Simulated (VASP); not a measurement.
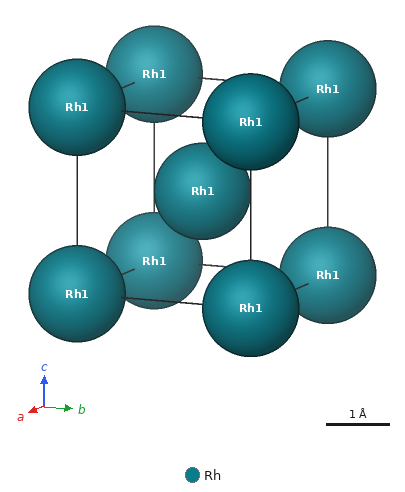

Fig. 1: The input geometry (spheres-only view of the cell 2 times as large as that of the calculation, set on its symmetry axes, seen slightly off an axis; atoms are numbered from 1 in the order of the input).

## Run report: Rh, geometry relaxation (part 1 of 2)

Rh (1 atom in the cell), computed with Kohn-Sham DFT of a periodic cell, r2SCAN with rVV10, VASP PAW PBE potentials, recommended, no spin polarisation (VASP 6.6.1).

**INCAR**
```
ALGO = Normal
BPARAM = 11.95
CPARAM = 0.0093
EDIFF = 1E-7
EDIFFG = -0.005
ENCUT = 600
IBRION = 2
ISIF = 3
ISMEAR = 0
IVDW_NL = 2
LASPH = T
LCHARG = F
LMIXTAU = T
LREAL = F
LUSE_VDW = T
LWAVE = F
METAGGA = R2SCAN
NELM = 80
NSW = 90
PREC = Accurate
SIGMA = 0.1
```

**KPOINTS**
```
k-points
0
Gamma
  20 20 20
```

**POSCAR**
```
Rh
1.0
   -1.5110298100      1.5110298100      1.5110298100
    1.5110298100     -1.5110298100      1.5110298100
    1.5110298100      1.5110298100     -1.5110298100
Rh
1
Direct
    0.0000000000      0.0000000000      0.0000000000
```

Machine: 1 thread of Intel Xeon (Granite Rapids), 64 GiB of memory available, shared host.

Launch command:
```bash
cat potpaw_PBE.64/Rh_pv/POTCAR > POTCAR
mpirun -np 1 vasp_std > vasp.out
```

**OSZICAR**
```
N       E                     dE             d eps       ncg     rms          rms(c)
DAV:   1     0.110181163466E+03    0.11018E+03   -0.10397E+04  5632   0.167E+03
DAV:   2    -0.265777236639E+02   -0.13676E+03   -0.13159E+03  5779   0.423E+02
DAV:   3    -0.283318651301E+02   -0.17541E+01   -0.17223E+01  6496   0.541E+01
DAV:   4    -0.283434906427E+02   -0.11626E-01   -0.11615E-01  6304   0.448E+00
DAV:   5    -0.283437190412E+02   -0.22840E-03   -0.22838E-03  6876   0.535E-01    0.133E+01
DAV:   6    -0.231985578858E+02    0.51452E+01   -0.63525E+00  5842   0.376E+01    0.327E+00
DAV:   7    -0.234539523790E+02   -0.25539E+00   -0.56970E-01  5713   0.112E+01    0.274E+00
DAV:   8    -0.234629918665E+02   -0.90395E-02   -0.40551E-02  5953   0.266E+00    0.520E-01
DAV:   9    -0.234674999181E+02   -0.45081E-02   -0.19602E-02  5956   0.177E+00    0.167E-01
DAV:  10    -0.234661376601E+02    0.13623E-02   -0.16774E-03  6193   0.577E-01    0.932E-02
DAV:  11    -0.234662853917E+02   -0.14773E-03   -0.29473E-04  6409   0.238E-01    0.126E-02
DAV:  12    -0.234662411790E+02    0.44213E-04   -0.38443E-05  6148   0.690E-02    0.241E-02
DAV:  13    -0.234662709097E+02   -0.29731E-04   -0.14346E-05  6193   0.535E-02    0.936E-03
DAV:  14    -0.234662796178E+02   -0.87080E-05   -0.37219E-06  6136   0.193E-02    0.391E-03
DAV:  15    -0.234662800374E+02   -0.41960E-06   -0.28399E-07  6254   0.558E-03    0.804E-04
DAV:  16    -0.234662800928E+02   -0.55466E-07   -0.10872E-08  3278   0.139E-03
   1 F= -.23466280E+02 E0= -.23460648E+02  d E =-.234663E+02
       N       E                     dE             d eps       ncg     rms          rms(c)
DAV:   1    -0.244907307456E+02   -0.10245E+01   -0.15693E+01  5884   0.670E+01    0.683E+00
DAV:   2    -0.233979311947E+02    0.10928E+01   -0.26222E+00  5833   0.240E+01    0.182E+00
DAV:   3    -0.234375597419E+02   -0.39629E-01   -0.36933E-02  5851   0.241E+00    0.133E+00
DAV:   4    -0.234357608440E+02    0.17989E-02   -0.42997E-02  5881   0.259E+00    0.603E-01
DAV:   5    -0.234500266728E+02   -0.14266E-01   -0.88536E-03  5983   0.134E+00    0.218E-01
DAV:   6    -0.234505195945E+02   -0.49292E-03   -0.11607E-03  6166   0.417E-01    0.108E-01
DAV:   7    -0.234510751618E+02   -0.55557E-03   -0.74269E-04  5863   0.366E-01    0.541E-02
DAV:   8    -0.234511467841E+02   -0.71622E-04   -0.78373E-05  6001   0.104E-01    0.119E-02
DAV:   9    -0.234511476196E+02   -0.83549E-06   -0.45296E-06  6315   0.286E-02    0.537E-03
DAV:  10    -0.234511473198E+02    0.29974E-06   -0.34572E-07  6058   0.880E-03    0.372E-03
DAV:  11    -0.234511474166E+02   -0.96801E-07   -0.14189E-07  4122   0.512E-03
   2 F= -.23451147E+02 E0= -.23445076E+02  d E =0.151327E-01
       N       E                     dE             d eps       ncg     rms          rms(c)
DAV:   1    -0.239745000764E+02   -0.52335E+00   -0.74987E+00  5887   0.451E+01    0.542E+00
DAV:   2    -0.234468543067E+02    0.52765E+00   -0.13396E+00  5842   0.170E+01    0.833E-01
DAV:   3    -0.234629881173E+02   -0.16134E-01   -0.20319E-02  5821   0.181E+00    0.472E-01
DAV:   4    -0.234660508666E+02   -0.30627E-02   -0.19535E-02  5902   0.178E+00    0.436E-01
DAV:   5    -0.234693586145E+02   -0.33077E-02   -0.82644E-03  5905   0.131E+00    0.520E-02
DAV:   6    -0.234692461892E+02    0.11243E-03   -0.84570E-04  5986   0.380E-01    0.648E-02
DAV:   7    -0.234694895436E+02   -0.24335E-03   -0.16864E-04  6016   0.168E-01    0.477E-02
DAV:   8    -0.234695122748E+02   -0.22731E-04   -0.43023E-05  6385   0.840E-02    0.609E-03
DAV:   9    -0.234695128430E+02   -0.56817E-06   -0.36960E-06  5875   0.274E-02    0.161E-03
DAV:  10    -0.234695130403E+02   -0.19730E-06   -0.19067E-07  5235   0.677E-03    0.152E-03
DAV:  11    -0.234695131377E+02   -0.97357E-07   -0.21316E-08  3152   0.212E-03
   3 F= -.23469513E+02 E0= -.23463756E+02  d E =-.323304E-02
```

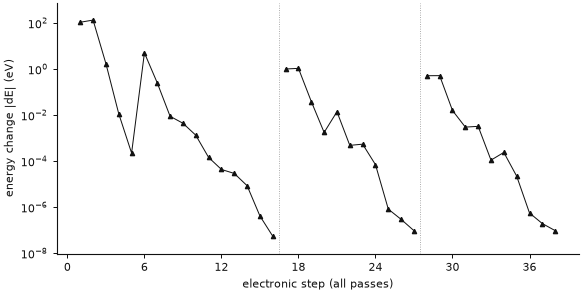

Fig. 2: Convergence of the self-consistent field: energy change |dE| against the electronic step. Each stretch between dotted lines is the SCF of one geometry step of a relaxation. The 3 ionic steps take 11 to 16 electronic steps each. The density is held fixed in the first few steps, and dE rises again when its update begins.

**Parts of OUTCAR**
```
BPARAM = 11.95
   EDIFF = 1E-7
   EDIFFG = -0.005
   ENCUT = 600
   IBRION = 2
   ISIF = 3
   ISMEAR = 0
   IVDW_NL = 2
   LASPH = T
   LREAL = F
   METAGGA = R2SCAN
   NELM = 80
   NSW = 90
   PREC = Accurate

 ion  position               nearest neighbor table
   1  0.000  0.000  0.000-

  LATTYP: Found a body centered cubic cell.
 ALAT       =     3.0220596200

  Lattice vectors:

 A1 = (  -1.5110298100,   1.5110298100,   1.5110298100)
 A2 = (   1.5110298100,  -1.5110298100,   1.5110298100)
 A3 = (   1.5110298100,   1.5110298100,  -1.5110298100)

Analysis of symmetry for initial positions (statically):
=====================================================================
 Subroutine PRICEL returns:
 Original cell was already a primitive cell.

 Routine SETGRP: Setting up the symmetry group for a
 body centered cubic supercell.

 Subroutine GETGRP returns: Found 48 space group operations
 (whereof 48 operations were pure point group operations)
 out of a pool of 48 trial point group operations.

The static configuration has the point symmetry O_h .

Analysis of symmetry for dynamics (positions and initial velocities):
=====================================================================
 Subroutine PRICEL returns:
 Original cell was already a primitive cell.

 Routine SETGRP: Setting up the symmetry group for a
 body centered cubic supercell.

 Subroutine GETGRP returns: Found 48 space group operations
 (whereof 48 operations were pure point group operations)
 out of a pool of 48 trial point group operations.

The dynamic configuration has the point symmetry O_h .

 Subroutine INISYM returns: Found 48 space group operations
 (whereof 48 operations are pure point group operations),
 and found     1 'primitive' translations

----------------------------------------------------------------------------------------

                                     Primitive cell

  volume of cell :      13.8000

  direct lattice vectors                    reciprocal lattice vectors
    -1.511029810  1.511029810  1.511029810     0.000000000  0.330900156  0.330900156
     1.511029810 -1.511029810  1.511029810     0.330900156  0.000000000  0.330900156
     1.511029810  1.511029810 -1.511029810     0.330900156  0.330900156  0.000000000

  length of vectors
     2.617180403  2.617180403  2.617180403     0.467963489  0.467963489  0.467963489

  position of ions in fractional coordinates (direct lattice)
     0.000000000  0.000000000  0.000000000

  ion indices of the primitive-cell ions
   primitive index   ion index
                 1           1

----------------------------------------------------------------------------------------

 KPOINTS: k-points

Automatic generation of k-mesh.
 Grid dimensions read from file:
 generate k-points for:   20   20   20

 Generating k-lattice:

  Cartesian coordinates                     Fractional coordinates (reciprocal lattice)
     0.000000000  0.016545008  0.016545008     0.050000000  0.000000000  0.000000000
     0.016545008  0.000000000  0.016545008     0.000000000  0.050000000  0.000000000
     0.016545008  0.016545008  0.000000000     0.000000000  0.000000000  0.050000000

  Length of vectors
     0.023398174  0.023398174  0.023398174

  Shift w.r.t. Gamma in fractional coordinates (k-lattice)
     0.000000000  0.000000000  0.000000000

 Subroutine IBZKPT returns following result:
 ===========================================

 Found    256 irreducible k-points:

 Following reciprocal coordinates:
            Coordinates               Weight
  0.000000  0.000000  0.000000      1.000000
  0.050000  0.000000  0.000000     12.000000
  0.100000  0.000000  0.000000     12.000000
  0.150000  0.000000  0.000000     12.000000
  0.200000  0.000000  0.000000     12.000000
  0.250000  0.000000  0.000000     12.000000
  0.300000  0.000000  0.000000     12.000000
  0.350000  0.000000  0.000000     12.000000
  0.400000  0.000000  0.000000     12.000000
  0.450000  0.000000  0.000000     12.000000
  0.500000  0.000000  0.000000      6.000000
  0.050000  0.050000  0.000000     24.000000
  0.100000  0.050000  0.000000     48.000000
  0.150000  0.050000 -0.000000     48.000000
  0.200000  0.050000  0.000000     48.000000
  0.250000  0.050000  0.000000     48.000000
  0.300000  0.050000  0.000000     48.000000
  0.350000  0.050000  0.000000     48.000000
  0.400000  0.050000 -0.000000     48.000000
  0.450000  0.050000 -0.000000     48.000000
  0.100000  0.100000  0.000000     24.000000
  0.150000  0.100000  0.000000     48.000000
  0.200000  0.100000  0.000000     48.000000
  0.250000  0.100000  0.000000     48.000000
 [... further k-points ...]
   k-points           NKPTS =    256   k-points in BZ     NKDIM =    256   number of bands    NBANDS=     11
   number of dos      NEDOS =    301   number of ions     NIONS =      1
   total plane-waves  NPLWV =  13824
   dimension x,y,z NGX =    24 NGY =   24 NGZ =   24
   dimension x,y,z NGXF=    48 NGYF=   48 NGZF=   48
   ions per type =               1
   NGX,Y,Z   is equivalent  to a cutoff of  15.25, 15.25, 15.25 a.u.
   NGXF,Y,Z  is equivalent  to a cutoff of  30.49, 30.49, 30.49 a.u.
 SYSTEM =  unknown system
   PREC   = accura    normal or accurate (medium, high low for compatibility)
   ISTART =      0    job   : 0-new  1-cont  2-samecut
   ICHARG =      2    charge: 1-file 2-atom 10-const
   ISPIN  =      1    spin polarized calculation?
   LNONCOLLINEAR =      F non collinear calculations
   LSORBIT =      F    spin-orbit coupling
   LASPH  =      T    aspherical Exc in radial PAW
   ENCUT  =  600.0 eV  44.10 Ry    6.64 a.u.   5.23  5.23  5.23*2*pi/ulx,y,z
   NELM   =     80;   NELMIN=  2; NELMDL= -5     # of ELM steps
   EDIFF  = 0.1E-06   stopping-criterion for ELM
   LREAL  =      F    real-space projection
   EDIFFG = -.5E-02   stopping-criterion for IOM
   NSW    =     90    number of steps for IOM
   IBRION =      2    ionic relax: 0-MD 1-quasi-New 2-CG
   NFREE  =      1    steps in history (QN), initial steepest desc. (CG)
   ISIF   =      3    stress and relaxation
   ISYM   =      2    0-nonsym 1-usesym 2-fastsym
   POTIM  = 0.5000    time-step for ionic-motion
   TEBEG  =    0.0;   TEEND  =   0.0 temperature during run
   PSTRESS=    0.0 pullay stress
   NELECT =      15.0000    total number of electrons
   NUPDOWN=      -1.0000    fix difference up-down
   EMIN   =  10.00;   EMAX   =-10.00  energy-range for DOS
   EFERMI =   0.00;   METHOD = LEGACY
   ISMEAR =     0;   SIGMA  =   0.10  broadening in eV -4-tet -1-fermi 0-gaus
   EFERMI_NEDOS =   21; number of points for ismear=-14 and -15
   IALGO  =     38    algorithm
   IMIX   =      4    mixing-type and parameters
     AMIX     =   0.40;   BMIX     =  1.00
     AMIX_MAG =   1.60;   BMIX_MAG =  1.00
  volume/ion in A,a.u.               =      13.80        93.13
  Fermi-wavevector in a.u.,A,eV,Ry     =   1.683238  3.180859 38.549258  2.833291
  Thomas-Fermi vector in A             =   2.766475
   LORBIT       =      0    0 simple, 1 ext, 2 COOP (PROOUT), +10 PAW based schemes
   METAGGA = R2SCAN    functional components
   LHFCALC =     F    Hartree Fock is set to
   AEXX    =    0.0000 exact exchange contribution
   IVDW_NL    =     2    kernel type
   BPARAM     =11.9500
   IVDW    =     0    specifies the selected vdW correction
   LEPSILON=     F    determine dielectric tensor
   LRPA    =     F    only Hartree local field effects (RPA)
 conjugate gradient relaxation of ions
 non-spin polarized calculation
 Gauss-broadening in eV      SIGMA  =   0.10
  energy-cutoff  :      600.00
  volume of cell :       13.80
```

Cost: the VASP run behind this took 3.2 min of wall time on one MPI rank of Intel Xeon 6975P-C (Granite Rapids). The machine was shared with other jobs.
